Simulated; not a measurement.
## Molecular dynamics, with input and output: SiN2H4 (part 2 of 3)

Continued. System: SiN2H4. Method: UKS PBE0-D4/def2-SVP. It belongs to a series of runs on one base structure; here: dynamics from the start.

Geometry of the input (Å):
```
N  -1.2259  0.3193  -0.3563
Si -0.1817  -1.0558  -0.4313
N  1.2322  -0.4021  0.3173
H  -2.1662  0.2710  -0.7305
H  -1.0302  1.2340  0.0404
H  1.3732  0.5389  0.6737
H  2.0598  -0.9733  0.4410
```

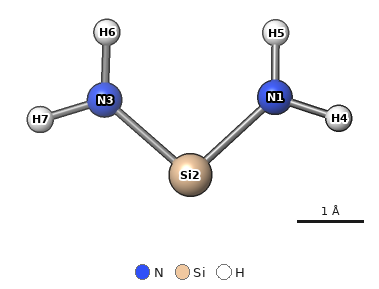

Figure 1. The geometry at step 121 of the log (ball-and-stick view, seen on its broad side; atoms are numbered from 1 in the order of the input).

**Log, continued**
```
md step    86: t =    86.00 fs  T =   128.5 K  F+E_penalty+E_count = -10911.88730165 eV  E_kin = 0.083020 eV  conserved = -10911.80428168 eV  (28 SCF iters, 3 dispersion substeps)
md step    87: t =    87.00 fs  T =   147.3 K  F+E_penalty+E_count = -10911.90018894 eV  E_kin = 0.095188 eV  conserved = -10911.80500072 eV  (28 SCF iters, 3 dispersion substeps)
md step    88: t =    88.00 fs  T =   178.3 K  F+E_penalty+E_count = -10911.92216337 eV  E_kin = 0.115262 eV  conserved = -10911.80690143 eV  (28 SCF iters, 3 dispersion substeps)
md step    89: t =    89.00 fs  T =   183.7 K  F+E_penalty+E_count = -10911.92602014 eV  E_kin = 0.118704 eV  conserved = -10911.80731646 eV  (28 SCF iters, 3 dispersion substeps)
md step    90: t =    90.00 fs  T =   160.8 K  F+E_penalty+E_count = -10911.90869956 eV  E_kin = 0.103893 eV  conserved = -10911.80480641 eV  (28 SCF iters, 3 dispersion substeps)
md step    91: t =    91.00 fs  T =   157.5 K  F+E_penalty+E_count = -10911.90585525 eV  E_kin = 0.101766 eV  conserved = -10911.80408963 eV  (28 SCF iters, 3 dispersion substeps)
md step    92: t =    92.00 fs  T =   185.3 K  F+E_penalty+E_count = -10911.92673241 eV  E_kin = 0.119760 eV  conserved = -10911.80697223 eV  (28 SCF iters, 3 dispersion substeps)
md step    93: t =    93.00 fs  T =   193.5 K  F+E_penalty+E_count = -10911.93259452 eV  E_kin = 0.125049 eV  conserved = -10911.80754559 eV  (28 SCF iters, 3 dispersion substeps)
md step    94: t =    94.00 fs  T =   166.5 K  F+E_penalty+E_count = -10911.91301584 eV  E_kin = 0.107631 eV  conserved = -10911.80538509 eV  (28 SCF iters, 3 dispersion substeps)
md step    95: t =    95.00 fs  T =   144.7 K  F+E_penalty+E_count = -10911.89761195 eV  E_kin = 0.093527 eV  conserved = -10911.80408480 eV  (28 SCF iters, 3 dispersion substeps)
md step    96: t =    96.00 fs  T =   155.3 K  F+E_penalty+E_count = -10911.90554571 eV  E_kin = 0.100378 eV  conserved = -10911.80516775 eV  (29 SCF iters, 3 dispersion substeps)
md step    97: t =    97.00 fs  T =   175.1 K  F+E_penalty+E_count = -10911.92054207 eV  E_kin = 0.113188 eV  conserved = -10911.80735374 eV  (29 SCF iters, 3 dispersion substeps)
md step    98: t =    98.00 fs  T =   161.0 K  F+E_penalty+E_count = -10911.91145558 eV  E_kin = 0.104048 eV  conserved = -10911.80740796 eV  (28 SCF iters, 3 dispersion substeps)
md step    99: t =    99.00 fs  T =   117.8 K  F+E_penalty+E_count = -10911.88048629 eV  E_kin = 0.076163 eV  conserved = -10911.80432303 eV  (28 SCF iters, 3 dispersion substeps)
md step   100: t =   100.00 fs  T =   103.7 K  F+E_penalty+E_count = -10911.87090322 eV  E_kin = 0.067024 eV  conserved = -10911.80387919 eV  (28 SCF iters, 3 dispersion substeps)
md step   101: t =   101.00 fs  T =   125.7 K  F+E_penalty+E_count = -10911.88837094 eV  E_kin = 0.081215 eV  conserved = -10911.80715625 eV  (28 SCF iters, 3 dispersion substeps)
md step   102: t =   102.00 fs  T =   125.7 K  F+E_penalty+E_count = -10911.88863769 eV  E_kin = 0.081243 eV  conserved = -10911.80739480 eV  (29 SCF iters, 3 dispersion substeps)
md step   103: t =   103.00 fs  T =    94.2 K  F+E_penalty+E_count = -10911.86567555 eV  E_kin = 0.060876 eV  conserved = -10911.80479988 eV  (28 SCF iters, 3 dispersion substeps)
md step   104: t =   104.00 fs  T =    80.6 K  F+E_penalty+E_count = -10911.85561135 eV  E_kin = 0.052073 eV  conserved = -10911.80353846 eV  (28 SCF iters, 3 dispersion substeps)
md step   105: t =   105.00 fs  T =   111.5 K  F+E_penalty+E_count = -10911.87715854 eV  E_kin = 0.072033 eV  conserved = -10911.80512555 eV  (29 SCF iters, 3 dispersion substeps)
md step   106: t =   106.00 fs  T =   153.4 K  F+E_penalty+E_count = -10911.90679660 eV  E_kin = 0.099141 eV  conserved = -10911.80765512 eV  (28 SCF iters, 3 dispersion substeps)
md step   107: t =   107.00 fs  T =   157.3 K  F+E_penalty+E_count = -10911.90893237 eV  E_kin = 0.101647 eV  conserved = -10911.80728524 eV  (28 SCF iters, 3 dispersion substeps)
md step   108: t =   108.00 fs  T =   136.0 K  F+E_penalty+E_count = -10911.89180421 eV  E_kin = 0.087922 eV  conserved = -10911.80388187 eV  (29 SCF iters, 3 dispersion substeps)
md step   109: t =   109.00 fs  T =   151.5 K  F+E_penalty+E_count = -10911.90218217 eV  E_kin = 0.097899 eV  conserved = -10911.80428314 eV  (28 SCF iters, 3 dispersion substeps)
md step   110: t =   110.00 fs  T =   195.5 K  F+E_penalty+E_count = -10911.93429699 eV  E_kin = 0.126384 eV  conserved = -10911.80791330 eV  (28 SCF iters, 3 dispersion substeps)
md step   111: t =   111.00 fs  T =   201.8 K  F+E_penalty+E_count = -10911.93806985 eV  E_kin = 0.130429 eV  conserved = -10911.80764067 eV  (28 SCF iters, 3 dispersion substeps)
md step   112: t =   112.00 fs  T =   168.8 K  F+E_penalty+E_count = -10911.91384633 eV  E_kin = 0.109070 eV  conserved = -10911.80477601 eV  (29 SCF iters, 3 dispersion substeps)
md step   113: t =   113.00 fs  T =   151.7 K  F+E_penalty+E_count = -10911.90175910 eV  E_kin = 0.098056 eV  conserved = -10911.80370263 eV  (28 SCF iters, 3 dispersion substeps)
md step   114: t =   114.00 fs  T =   173.9 K  F+E_penalty+E_count = -10911.91791475 eV  E_kin = 0.112385 eV  conserved = -10911.80552936 eV  (29 SCF iters, 3 dispersion substeps)
md step   115: t =   115.00 fs  T =   197.6 K  F+E_penalty+E_count = -10911.93558192 eV  E_kin = 0.127687 eV  conserved = -10911.80789505 eV  (28 SCF iters, 3 dispersion substeps)
md step   116: t =   116.00 fs  T =   178.1 K  F+E_penalty+E_count = -10911.92210060 eV  E_kin = 0.115091 eV  conserved = -10911.80700913 eV  (29 SCF iters, 3 dispersion substeps)
md step   117: t =   117.00 fs  T =   138.9 K  F+E_penalty+E_count = -10911.89329500 eV  E_kin = 0.089794 eV  conserved = -10911.80350113 eV  (29 SCF iters, 3 dispersion substeps)
md step   118: t =   118.00 fs  T =   144.2 K  F+E_penalty+E_count = -10911.89747766 eV  E_kin = 0.093195 eV  conserved = -10911.80428282 eV  (27 SCF iters, 3 dispersion substeps)
md step   119: t =   119.00 fs  T =   179.5 K  F+E_penalty+E_count = -10911.92391563 eV  E_kin = 0.116017 eV  conserved = -10911.80789830 eV  (28 SCF iters, 3 dispersion substeps)
md step   120: t =   120.00 fs  T =   177.7 K  F+E_penalty+E_count = -10911.92228810 eV  E_kin = 0.114869 eV  conserved = -10911.80741940 eV  (28 SCF iters, 3 dispersion substeps)
md step   121: t =   121.00 fs  T =   141.5 K  F+E_penalty+E_count = -10911.89592758 eV  E_kin = 0.091429 eV  conserved = -10911.80449829 eV  (29 SCF iters, 3 dispersion substeps)
md step   122: t =   122.00 fs  T =   127.6 K  F+E_penalty+E_count = -10911.88600132 eV  E_kin = 0.082487 eV  conserved = -10911.80351439 eV  (29 SCF iters, 3 dispersion substeps)
md step   123: t =   123.00 fs  T =   157.5 K  F+E_penalty+E_count = -10911.90726941 eV  E_kin = 0.101762 eV  conserved = -10911.80550761 eV  (29 SCF iters, 3 dispersion substeps)
md step   124: t =   124.00 fs  T =   189.7 K  F+E_penalty+E_count = -10911.93055448 eV  E_kin = 0.122591 eV  conserved = -10911.80796388 eV  (28 SCF iters, 3 dispersion substeps)
md step   125: t =   125.00 fs  T =   178.4 K  F+E_penalty+E_count = -10911.92222805 eV  E_kin = 0.115326 eV  conserved = -10911.80690181 eV  (29 SCF iters, 3 dispersion substeps)
md step   126: t =   126.00 fs  T =   150.9 K  F+E_penalty+E_count = -10911.90078560 eV  E_kin = 0.097503 eV  conserved = -10911.80328280 eV  (29 SCF iters, 3 dispersion substeps)
md step   127: t =   127.00 fs  T =   171.8 K  F+E_penalty+E_count = -10911.91553959 eV  E_kin = 0.111031 eV  conserved = -10911.80450871 eV  (28 SCF iters, 3 dispersion substeps)
md step   128: t =   128.00 fs  T =   218.4 K  F+E_penalty+E_count = -10911.94953777 eV  E_kin = 0.141160 eV  conserved = -10911.80837792 eV  (28 SCF iters, 3 dispersion substeps)
md step   129: t =   129.00 fs  T =   218.3 K  F+E_penalty+E_count = -10911.94874196 eV  E_kin = 0.141086 eV  conserved = -10911.80765612 eV  (27 SCF iters, 3 dispersion substeps)
md step   130: t =   130.00 fs  T =   178.5 K  F+E_penalty+E_count = -10911.91994202 eV  E_kin = 0.115382 eV  conserved = -10911.80456002 eV  (29 SCF iters, 3 dispersion substeps)
md step   131: t =   131.00 fs  T =   160.1 K  F+E_penalty+E_count = -10911.90718994 eV  E_kin = 0.103455 eV  conserved = -10911.80373511 eV  (27 SCF iters, 3 dispersion substeps)
md step   132: t =   132.00 fs  T =   181.2 K  F+E_penalty+E_count = -10911.92310989 eV  E_kin = 0.117135 eV  conserved = -10911.80597471 eV  (27 SCF iters, 3 dispersion substeps)
md step   133: t =   133.00 fs  T =   195.7 K  F+E_penalty+E_count = -10911.93480793 eV  E_kin = 0.126460 eV  conserved = -10911.80834825 eV  (28 SCF iters, 3 dispersion substeps)
md step   134: t =   134.00 fs  T =   159.3 K  F+E_penalty+E_count = -10911.90973427 eV  E_kin = 0.102984 eV  conserved = -10911.80675049 eV  (28 SCF iters, 3 dispersion substeps)
md step   135: t =   135.00 fs  T =   108.5 K  F+E_penalty+E_count = -10911.87316937 eV  E_kin = 0.070128 eV  conserved = -10911.80304140 eV  (29 SCF iters, 3 dispersion substeps)
md step   136: t =   136.00 fs  T =   108.9 K  F+E_penalty+E_count = -10911.87510492 eV  E_kin = 0.070393 eV  conserved = -10911.80471142 eV  (28 SCF iters, 3 dispersion substeps)
md step   137: t =   137.00 fs  T =   132.0 K  F+E_penalty+E_count = -10911.89347014 eV  E_kin = 0.085292 eV  conserved = -10911.80817781 eV  (28 SCF iters, 3 dispersion substeps)
md step   138: t =   138.00 fs  T =   112.8 K  F+E_penalty+E_count = -10911.87980138 eV  E_kin = 0.072896 eV  conserved = -10911.80690542 eV  (27 SCF iters, 3 dispersion substeps)
md step   139: t =   139.00 fs  T =    69.8 K  F+E_penalty+E_count = -10911.84905539 eV  E_kin = 0.045128 eV  conserved = -10911.80392758 eV  (29 SCF iters, 3 dispersion substeps)
md step   140: t =   140.00 fs  T =    62.5 K  F+E_penalty+E_count = -10911.84397527 eV  E_kin = 0.040401 eV  conserved = -10911.80357420 eV  (29 SCF iters, 3 dispersion substeps)
md step   141: t =   141.00 fs  T =    99.1 K  F+E_penalty+E_count = -10911.87012664 eV  E_kin = 0.064031 eV  conserved = -10911.80609540 eV  (28 SCF iters, 3 dispersion substeps)
md step   142: t =   142.00 fs  T =   127.3 K  F+E_penalty+E_count = -10911.89049708 eV  E_kin = 0.082298 eV  conserved = -10911.80819878 eV  (28 SCF iters, 3 dispersion substeps)
md step   143: t =   143.00 fs  T =   109.6 K  F+E_penalty+E_count = -10911.87691530 eV  E_kin = 0.070859 eV  conserved = -10911.80605601 eV  (29 SCF iters, 3 dispersion substeps)
md step   144: t =   144.00 fs  T =    90.7 K  F+E_penalty+E_count = -10911.86154077 eV  E_kin = 0.058617 eV  conserved = -10911.80292350 eV  (28 SCF iters, 3 dispersion substeps)
md step   145: t =   145.00 fs  T =   124.4 K  F+E_penalty+E_count = -10911.88586488 eV  E_kin = 0.080375 eV  conserved = -10911.80549033 eV  (28 SCF iters, 3 dispersion substeps)
md step   146: t =   146.00 fs  T =   166.0 K  F+E_penalty+E_count = -10911.91574085 eV  E_kin = 0.107288 eV  conserved = -10911.80845295 eV  (27 SCF iters, 3 dispersion substeps)
md step   147: t =   147.00 fs  T =   158.1 K  F+E_penalty+E_count = -10911.90885948 eV  E_kin = 0.102177 eV  conserved = -10911.80668209 eV  (27 SCF iters, 3 dispersion substeps)
md step   148: t =   148.00 fs  T =   129.4 K  F+E_penalty+E_count = -10911.88766462 eV  E_kin = 0.083646 eV  conserved = -10911.80401871 eV  (28 SCF iters, 3 dispersion substeps)
md step   149: t =   149.00 fs  T =   134.0 K  F+E_penalty+E_count = -10911.89079991 eV  E_kin = 0.086609 eV  conserved = -10911.80419086 eV  (28 SCF iters, 3 dispersion substeps)
these checks for a lower state are left out or cut short: starts, cluster_reference, orbital_swaps, neighbouring_geometries, increment
711 factors; integrals over basis functions are off by at most 4.7e-4 eV
mean field evaluation 864: about -10911.8219 eV, gradient 4.5e-2 eV
mean field -10911.82193986 eV, -401.0020599915 hartree, gradient 3.8e-5 eV, S^2 0.000000; 0 other end points of the search recorded, 0 dependent functions left out
the calculation of the forces begins
reference -10911.82196361 eV, -401.0020608641 hartree; 16, 16 occupied and 50, 50 virtual orbitals, 711 factors
711 factors; integrals over basis functions are off by at most 4.7e-4 eV
mean field -10911.82193986 eV, -401.0020599915 hartree, gradient 3.8e-5 eV, S^2 0.000000; 1 other end points of the search recorded, 0 dependent functions left out
the calculation of the forces begins
reference -10911.82196361 eV, -401.0020608641 hartree; 16, 16 occupied and 50, 50 virtual orbitals, 711 factors
md step   150: t =   150.00 fs  T =   169.3 K  F+E_penalty+E_count = -10911.91614676 eV  E_kin = 0.109391 eV  conserved = -10911.80675573 eV  (28 SCF iters, 3 dispersion substeps)
```

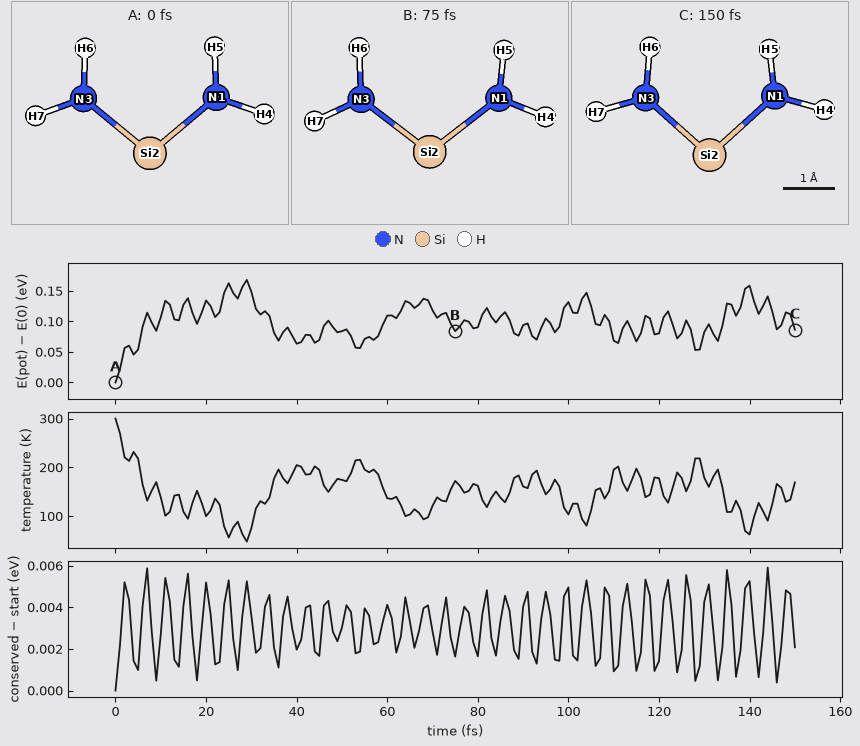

Figure 2. Frames of the molecular dynamics (ball-and-stick, seen on its broad side) above the curves, on which the letters mark them. The trajectory kept here has 151 frames over 150 fs. The temperature starts at 300 K, ranges from 48 to 300 K and averages 150 K over the second half. The potential energy ends 0.087 eV above its first value. The conserved quantity stays within 0.0059 eV. After an unweighted best fit of the last frame on the first, the root-mean-square displacement is 0.17 Å, and H5 has moved furthest (0.28 Å).

```
Total energy: -10911.91617050 eV, -401.0055229035 hartree
Atom 0 at    -1.194256     0.339637    -0.334133 Å, force    -0.611380    -0.463808    -0.423606 eV/Å
Atom 1 at    -0.180965    -1.087282    -0.441350 Å, force    -0.358166     0.643108     0.085262 eV/Å
Atom 2 at     1.200699    -0.367114     0.306035 Å, force     0.496583     0.049163     0.541417 eV/Å
Atom 3 at    -2.180071     0.330094    -0.651144 Å, force     0.959615     0.125696     0.263690 eV/Å
Atom 4 at    -0.825423     1.279868    -0.184891 Å, force    -0.261319    -0.164640     0.039899 eV/Å
Atom 5 at     1.162543     0.462030     0.912404 Å, force     0.049615    -0.314658    -0.404345 eV/Å
Atom 6 at     2.058791    -0.893057     0.476602 Å, force    -0.274949     0.125139    -0.102317 eV/Å
Dipole moment:     0.080329     0.398745     0.197387 e Å
```

**Trajectory as extended XYZ (Å, eV, eV/Å), 28 of the 151 frames kept, from step=0 to step=150**
```
7
Properties=species:S:1:pos:R:3:forces:R:3 step=0 time_fs=0.0 energy=-10912.00273 temperature=300.0
N    -1.2259    0.3193   -0.3563    0.0099   0.0040   0.0059
Si   -0.1817   -1.0558   -0.4313    0.0010   0.0038   0.0018
N     1.2322   -0.4021    0.3173   -0.0085   0.0119   0.0008
H    -2.1662    0.2710   -0.7305   -0.0053  -0.0147  -0.0032
H    -1.0302    1.2340    0.0404    0.0128   0.0035  -0.0019
H     1.3732    0.5389    0.6737   -0.0090   0.0059   0.0064
H     2.0598   -0.9733    0.4410   -0.0009  -0.0143  -0.0097
7
Properties=species:S:1:pos:R:3:forces:R:3 step=6 time_fs=6.0 energy=-10911.91097 temperature=164.3
N    -1.1921    0.3382   -0.3528   -1.6269  -1.3509  -1.0412
Si   -0.1900   -1.0758   -0.4407    0.5339   0.8962   0.5127
N     1.2257   -0.3766    0.3247   -0.9005  -1.1732  -0.6501
H    -2.1713    0.2278   -0.6834    0.9648   0.1687   0.2621
H    -1.1098    1.1923    0.1496    0.3655   0.8642   0.5371
H     1.3643    0.5813    0.5840    0.2185   0.4883   0.2458
H     2.0070   -0.9904    0.4858    0.4446   0.1066   0.1336
7
Properties=species:S:1:pos:R:3:forces:R:3 step=11 time_fs=11.0 energy=-10911.86863 temperature=100.9
N    -1.1779    0.3448   -0.3565    0.5853   0.6734   0.9217
Si   -0.1924   -1.0849   -0.4442    0.5788   1.0257   0.5713
N     1.2097   -0.3697    0.3231    0.3602  -0.2053   0.0217
H    -2.1182    0.2181   -0.6408   -1.2265   0.0331  -0.4393
H    -1.1127    1.1826    0.2697    0.1893  -1.0812  -0.8184
H     1.3889    0.6258    0.5344   -0.2486  -0.7510  -0.1145
H     2.0224   -0.9501    0.5444   -0.2386   0.3052  -0.1424
7
Properties=species:S:1:pos:R:3:forces:R:3 step=17 time_fs=17.0 energy=-10911.88871 temperature=127.6
N    -1.1686    0.3492   -0.3581   -0.9372  -1.1803  -0.8268
Si   -0.1892   -1.0849   -0.4424    0.1810   0.4495   0.2038
N     1.1933   -0.3725    0.3186    0.1527  -0.4565  -0.0177
H    -2.1505    0.2506   -0.6384    0.4625   0.2529   0.1222
H    -1.0458    1.0657    0.3244    0.1188   0.7580   0.5033
H     1.3618    0.6053    0.4714   -0.2168   0.6711   0.0945
H     2.0274   -0.8670    0.5846    0.2390  -0.4949  -0.0794
7
Properties=species:S:1:pos:R:3:forces:R:3 step=22 time_fs=22.0 energy=-10911.89556 temperature=136.1
N    -1.1706    0.3406   -0.3641   -0.1586   0.3320   0.5755
Si   -0.1847   -1.0804   -0.4389   -0.1922  -0.2652  -0.1928
N     1.1866   -0.3788    0.3164    0.6107   0.5655   0.2906
H    -2.1512    0.3361   -0.6328    0.1692   0.0276   0.0116
H    -0.9785    1.0331    0.3759   -0.2517  -0.2112  -0.5989
H     1.2784    0.6397    0.4305    0.0678  -0.5426   0.0954
H     2.0376   -0.8719    0.5820   -0.2452   0.0938  -0.1814
7
Properties=species:S:1:pos:R:3:forces:R:3 step=28 time_fs=28.0 energy=-10911.84635 temperature=63.6
N    -1.1773    0.3316   -0.3654    1.3472   0.7039   1.2994
Si   -0.1814   -1.0781   -0.4368   -0.3925  -0.5926  -0.4066
N     1.1866   -0.3801    0.3177    0.0188   0.3740   0.0802
H    -2.1223    0.4327   -0.6336   -1.1873  -0.1185  -0.4864
H    -0.9392    1.0304    0.3620   -0.2592  -0.3051  -0.6904
H     1.2129    0.6353    0.4255    0.4575  -0.2713   0.2283
H     2.0371   -0.8819    0.5430    0.0156   0.2096  -0.0245
```

Run time: the PBE0-D4/def2-SVP dynamics run behind this (7 atoms in its input) took 5.8 min on one thread of Arm Neoverse V2. The command was `dft run input.yaml --threads 1 --pin off --max-ram 2048MiB --backend cpu --events-out ev --progress --plain --runs-dir out`. The host was shared with other jobs. The program was a development build.
